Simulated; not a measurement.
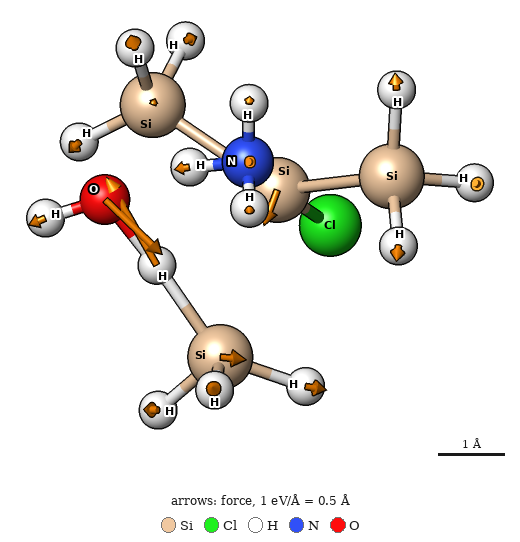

Starting geometry of Si$_{4}$NH$_{14}$OCl with the computed forces as orange arrows. A ball-and-stick model, seen at a tilt.

The reaction that was planned forms Si1–N7, H6–O9, Si2–H8 and breaks Si1–Si2, H6–N7, H8–O9 (atoms numbered from 1 in input order).

These are results of RKS PBE0-D4/def2-SVP, not measurements. Set-up: held fixed: the distance between atoms 1 (Si) and 7 (N), the distance between atoms 6 (H) and 9 (O), the distance between atoms 2 (Si) and 8 (H), the distance between atoms 1 (Si) and 2 (Si), the distance between atoms 6 (H) and 7 (N), the distance between atoms 8 (H) and 9 (O), counting from 1; force threshold 0.04 eV/Å; at most 150 steps.

Question: Is this structure relaxed? If not, where do the atoms go?

Answer: It isn't relaxed: the largest force vector, on an H atom, is 3.17 eV/Å. The final displacements have little in common with the starting forces (cosine between the two patterns 0.16). An H atom moves most after the best rigid fit: 0.69 Å. By element the largest moves are H 0.69 Å, O 0.57 Å, Si 0.37 Å, Cl 0.29 Å, N 0.25 Å. Near-neighbour distances that change, for instance: O–Si 2.252 → 3.000 Å, N–Si 2.693 → 3.009 Å, H–Si 2.361 → 2.098 Å, H–Si 1.462 → 1.498 Å. Among the angles between lasting bonds that change: Si–Si–H 119.5° → 109.3°, H–Si–H 98.8° → 88.8°, Si–Si–Si 131.6° → 122.4°. Over 12 geometry steps the energy falls by 0.518 eV. The largest force component left free by the constraints goes from 0.7 to 0.017 eV/Å. The run took about 60 s of wall time on a shared GPU.

Hardware: one NVIDIA H100 GPU, with 4 threads of AMD EPYC 7R13. The host and GPU were shared with other jobs. The program was a development build.
